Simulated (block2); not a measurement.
# SiSe (SMILES [Si][Se]) at DMRG/STO-6G

Aim: the vertical electron affinity of SiSe at DMRG/STO-6G, from 2 runs. 

The calculation is run with block2 0.5.4.

3 further runs of the same task are left out: 1 that didn't finish, 2 set aside as unsound or not needed.

**1. The structure to begin with**

The species is SiSe (2 atoms), meant as a singlet with charge 0. SMILES: `[Si][Se]`. Geometry: a GFN2-xTB relaxation, a rough one for these elements and not checked as a minimum.

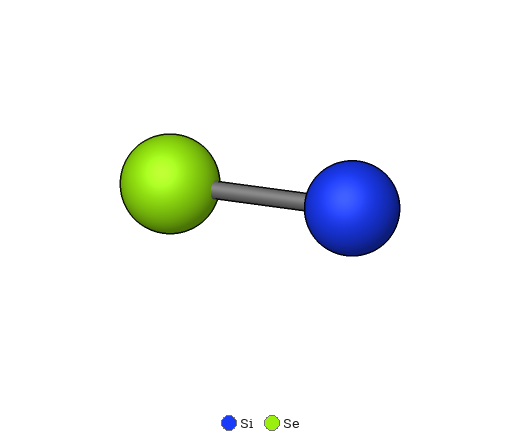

Viewed from a chosen angle; silicon blue, selenium green.

**2. The energy at DMRG/STO-6G**

The input, integrals.py:

```python
from pyscf import ao2mo, cc, dft, gto, mcscf, mp, scf
from pyscf.tools import fcidump

geom = """
Si     0.00000000     0.00000000     0.00000000
Se     0.00000000     0.00000000     4.01477984
"""
mol = gto.M(
    atom=geom,
    basis="sto-6g",
    unit="bohr",
    charge=0,
    verbose=3,
)
print("nao: %d" % (mol.nao))
mf = scf.RHF(mol)
mf.conv_tol = 1e-10
mf.max_cycle = 200
mf.kernel()
if not mf.converged:
    mf = mf.newton().run(mf.mo_coeff, mf.mo_occ)
print("reference energy: %.10f" % (mf.e_tot))
# MP2, CCSD and CCSD(T) with the same frozen core
ref = mf
pt = mp.MP2(ref, frozen=14).run()
mycc = cc.CCSD(ref, frozen=14)
mycc.max_cycle = 150
mycc.kernel()
print("MP2 total energy: %.10f" % (pt.e_tot))
if mycc.converged:
    print("CCSD total energy: %.10f" % (mycc.e_tot))
    print("E(CCSD(T)): %.10f" % (mycc.e_tot + mycc.ccsd_t()))
    print("T1: %.4f" % (mycc.get_t1_diagnostic()))
# a few density functionals on the same geometry and basis
ks = dft.RKS(mol, xc="hse06").set(conv_tol=1e-9, verbose=3).run()
if ks.converged:
    print("E(HSE06): %.8f" % (ks.e_tot))
ks = dft.RKS(mol, xc="m06l").set(conv_tol=1e-9, verbose=3).run()
if ks.converged:
    print(f"E(M06-L): {ks.e_tot:.8f}")
ks = dft.RKS(mol, xc="blyp").set(conv_tol=1e-9, verbose=3).run()
if ks.converged:
    print("E(BLYP): %.8f" % (ks.e_tot))
ks = dft.RKS(mol, xc="pbe").set(conv_tol=1e-9, verbose=3).run()
if ks.converged:
    print(f"E(PBE): {ks.e_tot:.8f}")
# FCIDUMP for the DMRG program
cas = mcscf.CASCI(mf, 13, 20)
h1, ecore = cas.get_h1eff()
fcidump.from_integrals("FCIDUMP", h1, cas.get_h2eff(), 13, 20, nuc=ecore, ms=0)
# exact diagonalisation in the same space
ci = mcscf.CASCI(mf, 13, (10, 10))
ci.fix_spin_(ss=0)
ci.fcisolver.conv_tol = 1e-10
ci.fcisolver.max_cycle = 200
ci.kernel()
print(f"E(FCI): {ci.e_tot:.10f}")
```

The input, block.conf:

```
sym c1
orbitals FCIDUMP
nelec 20
spin 0
irrep 1
occ 2 2 2 2 2 2 2 2 2 2 0 0 0
cbias 0.2
schedule
0 37 1E-08 1E-04
4 75 1E-08 1E-04
6 150 1E-08 1E-05
10 150 1E-09 0.0
end
maxiter 16
sweep_tol 1E-06
fiedler
mem 1g
num_thrds 1
prefix ./tmp
outputlevel 1
onepdm
```

Started as:

```
$ python integrals.py && block2main block.conf
```

Output:

```text
$ python integrals.py
nao: 27
converged SCF energy = -2675.55410097424
reference energy: -2675.5541009742
E(RMP2) = -2675.63305631538  E_corr = -0.0789553411323911
E(SCS-RMP2) = -2675.63174801611  E_corr = -0.0776470418609545
E(CCSD) = -2675.637186042221  E_corr = -0.08308506797656767
MP2 total energy: -2675.6330563154
CCSD total energy: -2675.6371860422
CCSD(T) correction = -0.0106281507959476
E(CCSD(T)): -2675.6478141930
T1: 0.0303
converged SCF energy = -2677.15132391108
E(HSE06): -2677.15132391
converged SCF energy = -2677.7124741974
E(M06-L): -2677.71247420
converged SCF energy = -2677.37288761725
E(BLYP): -2677.37288762
converged SCF energy = -2676.92378438914
E(PBE): -2676.92378439
CASCI E = -2675.64826368209  E(CI) = -148.225148819430  S^2 = 0.0000000
E(FCI): -2675.6482636821

$ block2main block.conf

[... 33 lines left out ...]
integral sym error =            0
[... 48 lines left out ...]
Final canonical form =  LLLLLLLLLLLLC 11
DMRG Energy = -2675.648263682014203
[... 18 lines left out ...]
Expectation | Direction = backward | BRA bond dimension =  150 | KET bond dimension =  150
Time elapsed =      0.158
NPDM Sorting | Nsites =    13 | Nmaxops =  2 | DotSite = 2 | SymbolFree = T | Compressed = T | LowMem = F | Mem = 1.32 KB
Ttotal =      0.000

DMRG OCC =   2.000 2.000 2.000 2.000 2.000 1.992 1.971 1.957 1.917 1.917 0.102 0.102 0.042
```

Run time: 40 s. Hardware: 1 thread of Arm Neoverse N1, shared host; peak memory 0.21 GiB.

**3. The doublet anion: the energy at DMRG/STO-6G**

The input, make_fcidump.py:

```python
from pyscf import ao2mo, cc, dft, gto, mcscf, mp, scf
from pyscf.tools import fcidump

mol = gto.M(atom=[
    ("Si", (0.000000, 0.000000, 0.000000)),
    ("Se", (0.000000, 0.000000, 2.124530)),
], basis="sto-6g", charge=-1, spin=1, verbose=3, max_memory=2000)
print("basis functions               : %d" % (mol.nao))
mf = scf.ROHF(mol)
mf.conv_tol = 1e-10
mf.max_cycle = 200
mf.kernel()
if not mf.converged:
    mf = mf.newton().run(mf.mo_coeff, mf.mo_occ)
print(f"E(SCF)                        : {mf.e_tot:.10f}")
# MP2, CCSD and CCSD(T) with the same frozen core
ref = scf.UHF(mol).run(mf.make_rdm1(), conv_tol=1e-10)
pt = mp.MP2(ref, frozen=14).run()
mycc = cc.CCSD(ref, frozen=14)
mycc.max_cycle = 150
mycc.kernel()
print(f"E(MP2)                        : {pt.e_tot:.10f}")
if mycc.converged:
    print(f"CCSD total energy             : {mycc.e_tot:.10f}")
    print(f"E(CCSD(T))                    : {mycc.e_tot + mycc.ccsd_t():.10f}")
# a few density functionals on the same geometry and basis
ks = dft.UKS(mol, xc="hse06").set(conv_tol=1e-9, verbose=3).run(mf.make_rdm1())
if ks.converged:
    print(f"E(HSE06)                      : {ks.e_tot:.8f}")
ks = dft.UKS(mol, xc="m06l").set(conv_tol=1e-9, verbose=3).run(mf.make_rdm1())
if ks.converged:
    print(f"E(M06-L)                      : {ks.e_tot:.8f}")
ks = dft.UKS(mol, xc="blyp").set(conv_tol=1e-9, verbose=3).run(mf.make_rdm1())
if ks.converged:
    print("E(BLYP)                       : %.8f" % (ks.e_tot))
ks = dft.UKS(mol, xc="pbe").set(conv_tol=1e-9, verbose=3).run(mf.make_rdm1())
if ks.converged:
    print("E(PBE)                        : %.8f" % (ks.e_tot))
# rotate to MP2 natural orbitals
occ_no, mo = mcscf.addons.make_natural_orbitals(mp.MP2(mf.to_uhf(), frozen=14).run())
mf.mo_coeff = mo
# FCIDUMP for the DMRG program
cas = mcscf.CASCI(mf, 13, 21)
h1, ecore = cas.get_h1eff()
fcidump.from_integrals("FCIDUMP", h1, cas.get_h2eff(), 13, 21, nuc=ecore, ms=1)
# FCI check
ci = mcscf.CASCI(mf, 13, (11, 10))
ci.fix_spin_(ss=0.75)
ci.fcisolver.conv_tol = 1e-10
ci.fcisolver.max_cycle = 200
ci.kernel()
print(f"exact diagonalisation         : {ci.e_tot:.10f}")
```

The input, input.conf:

```
sym c1
orbitals FCIDUMP
nelec 21
spin 1
irrep 1
occ 2 2 2 2 2 2 2 2 2 2 1 0 0
cbias 0.2
schedule
0 25 1E-07 1E-04
4 50 1E-07 1E-04
6 100 1E-07 1E-05
8 100 1E-08 0.0
end
maxiter 14
sweep_tol 1E-07
noreorder
mem 2g
num_thrds 1
prefix ./tmp
outputlevel 1
```

Started as:

```
$ python make_fcidump.py && block2main input.conf
```

Output:

```text
$ python make_fcidump.py
[... 1 line left out ...]
converged SCF energy = -2675.38110268166
[... 6 lines left out ...]
CCSD total energy             : -2675.4258133593
[... 4 lines left out ...]
converged SCF energy = -2677.53846796949  <S^2> = 0.75376241  2S+1 = 2.0037589
[... 3 lines left out ...]
SCF not converged.
[... 39 lines left out ...]
integral sym error =            0
[... 24 lines left out ...]
Sweep =    3 | Direction = backward | Bond dimension =   25 | Noise =  1.00e-04 | Dav threshold =  1.00e-07
Time elapsed =      1.319 | E =   -2675.4298350014 | DE = -3.27e-07 | DW = 8.09436e-05

Sweep =    4 | Direction =  forward | Bond dimension =   50 | Noise =  1.00e-04 | Dav threshold =  1.00e-07
Time elapsed =      1.615 | E =   -2675.4298461639 | DE = -1.12e-05 | DW = 5.65204e-07

Sweep =    5 | Direction = backward | Bond dimension =   50 | Noise =  1.00e-04 | Dav threshold =  1.00e-07
Time elapsed =      1.939 | E =   -2675.4298469561 | DE = -7.92e-07 | DW = 3.98967e-06

Sweep =    6 | Direction =  forward | Bond dimension =  100 | Noise =  1.00e-05 | Dav threshold =  1.00e-07
Time elapsed =      2.480 | E =   -2675.4298482804 | DE = -1.32e-06 | DW = 1.68595e-09

Sweep =    7 | Direction = backward | Bond dimension =  100 | Noise =  1.00e-05 | Dav threshold =  1.00e-07
Time elapsed =      3.118 | E =   -2675.4298483675 | DE = -8.71e-08 | DW = 1.10680e-08

Sweep =    8 | Direction =  forward | Bond dimension =  100 | Noise =  0.00e+00 | Dav threshold =  1.00e-08
Time elapsed =      3.647 | E =   -2675.4298483802 | DE = -1.27e-08 | DW = 1.03297e-11

Final canonical form =  LLLLLLLLLLLLC 11
DMRG Energy = -2675.429848380168096
```

Run time: 47 s. Hardware: 1 thread of Arm Neoverse N1, shared host; peak memory 0.19 GiB.

**4. Outcome**

Level: DMRG/STO-6G, 14 core orbitals frozen.

```
                                          quantity           value
                  run 1, DMRG/STO-6G: total energy  -2675.64826 Eh
run 1, DMRG/STO-6G: T1 diagnostic of the CCSD step           0.030
                       doublet anion: total energy  -2675.42985 Eh
 vertical electron affinity (to the doublet anion)       -5.943 eV
```

**Reading.** The anion lies 5.94 eV (137 kcal/mol) above the neutral: the electron isn't bound at this level, and such a value depends on the basis. Without diffuse functions anions come out too high. In a minimal basis such a difference can be off by several eV, whatever the method. The T1 diagnostic (run 1, DMRG/STO-6G) of 0.030 is above the customary mark for such species, so a single reference may not serve.
